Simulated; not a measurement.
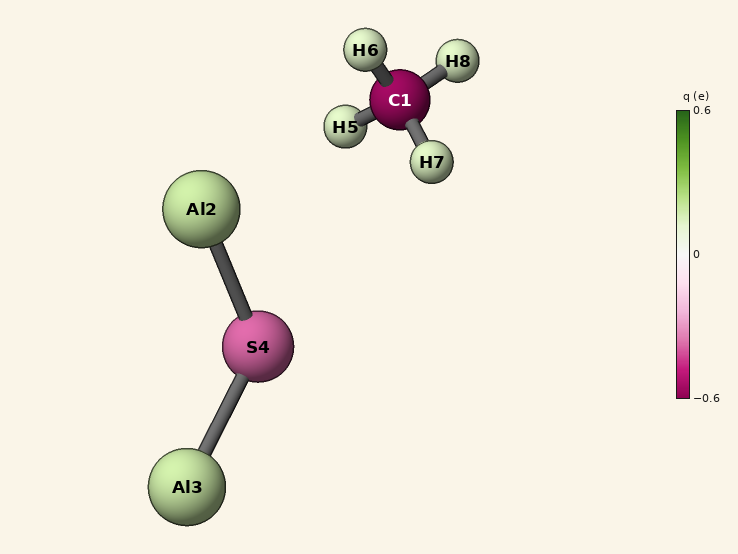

Atoms are coloured by their Mulliken charges. Computed geometry: PBE0-D4/def2-TZVP optimisation. No frequency run is at hand to confirm it as a minimum. Method: RKS PBE0-D4/def2-TZVP.

Which atom carries the highest charge (most positive or least negative)?

Al2 (0.19 e).

And the lowest?

C1 (−0.56 e).

List the Mulliken charges.

| atom | value (e) |
| --- | --- |
| C1 | −0.56 |
| Al2 | 0.19 |
| Al3 | 0.18 |
| S4 | −0.38 |
| H5 | 0.14 |
| H6 | 0.14 |
| H7 | 0.15 |
| H8 | 0.14 |

Mulliken values depend strongly on the basis set and can even reverse the polarity of a bond.

The PBE0-D4/def2-TZVP run behind this (8 atoms in its input) took 59 s on 2 threads of Arm Neoverse V1. The host was shared, so the time is rough. The program was a development build.
